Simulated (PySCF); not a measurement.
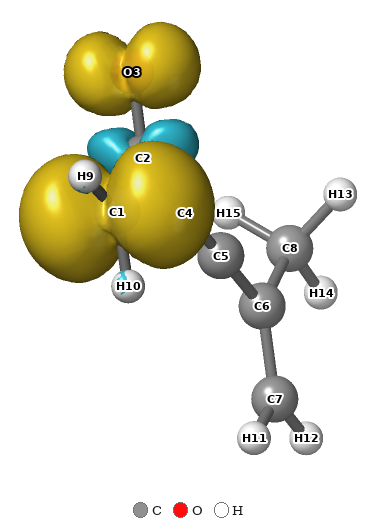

Figure. C7H7O (doublet). Isosurfaces of the spin density at +0.03 (yellow) and −0.03 e/Å³ (cyan), seen at an oblique angle.

Geometry: GFN2-xTB.

The calculation used PySCF 2.14.0, density-fitted response routines, UKS B3LYP, pcH-1 on C H O, non-relativistic, mean-field spin-orbit, GIAO.

```tsv
atom	x (Å)	y (Å)	z (Å)
C	3.0962	-0.4004	1.4376
C	1.9654	-1.2292	1.2160
O	1.8999	-2.4131	1.5578
C	0.8738	-0.5700	0.5471
C	-0.0744	-0.0682	-0.0111
C	-1.1755	0.5275	-0.6647
C	-1.1275	1.8062	-1.0466
C	-2.3588	-0.3643	-0.8856
H	3.9617	-0.8069	1.9316
H	3.1053	0.6271	1.1218
H	-0.2582	2.4166	-0.8708
H	-1.9594	2.2729	-1.5462
H	-2.7286	-0.7362	0.0693
H	-3.1557	0.1729	-1.3935
H	-2.0686	-1.2268	-1.4847
```

### Which atoms carry the spin?

The unpaired spin (1 electron) lies mostly on C1 (about 0.6) and O3 (about 0.3), in electrons by Hirshfeld's partition.

Cost: the PySCF run behind this (15 atoms in its input) took 64 s of wall time on one thread of Arm Neoverse V1, with a peak memory of 0.97 GiB. The host was shared, so the time is rough.
